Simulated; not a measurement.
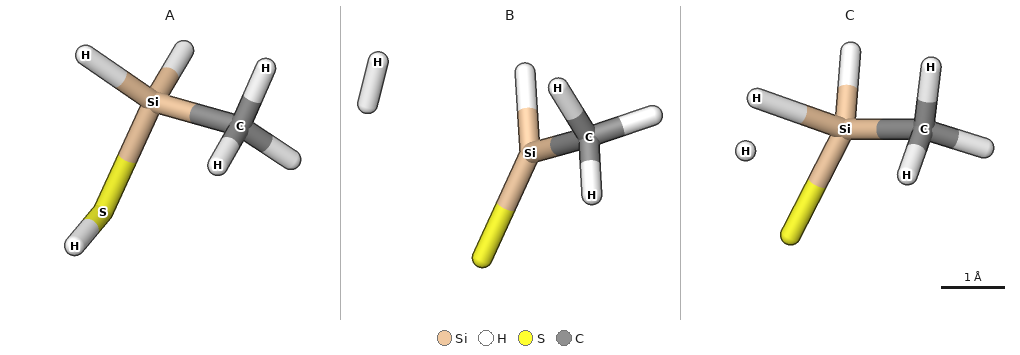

Three geometries of CH₆SSi: a saddle point and the two minima that it joins, in shuffled order. The picture is a stick view, seen at a tilt. Sticks join atoms that are closer than about 1.2 times the sum of their covalent radii (a little more with hydrogen).

Stationary points at PBE0-D4/def2-TZVP, single-point energies with PBE0-D4 (def2-TZVPP where no basis is named). The energies are electronic, without zero-point or thermal terms, and both ends are the minima reached downhill from the saddle, with any fragments still in contact.

Identify the saddle point and describe the reaction.

Frame C is the saddle point. Counted by bonded pieces, A holds CH₆SSi and B holds CH₄SSi + H₂. From A over the saddle to B, a bond forms: H–H (3.08 → 0.97 → 0.75 Å). Bonds break: H–Si (1.49 → 1.71 → 3.22 Å), H–S (1.34 → 1.88 → 3.61 Å). The saddle has one imaginary mode, 1135i cm⁻¹. With PBE0-D4 the barrier is 48.0 kcal/mol from A and 17.5 kcal/mol from B, and B lies 30.5 kcal/mol above A.

Wall-clock times with 9 atoms in the input: PBE0-D4/def2-TZVPP (3 runs), 2.8 to 3.1 s each; PBE0-D4/def2-TZVP vibrational analysis (3 runs), 88 to 93 s each. They ran on 2 threads of Arm Neoverse V2. This isn't a like-for-like benchmark. The hosts were shared, so the times are rough. The program was a development build.
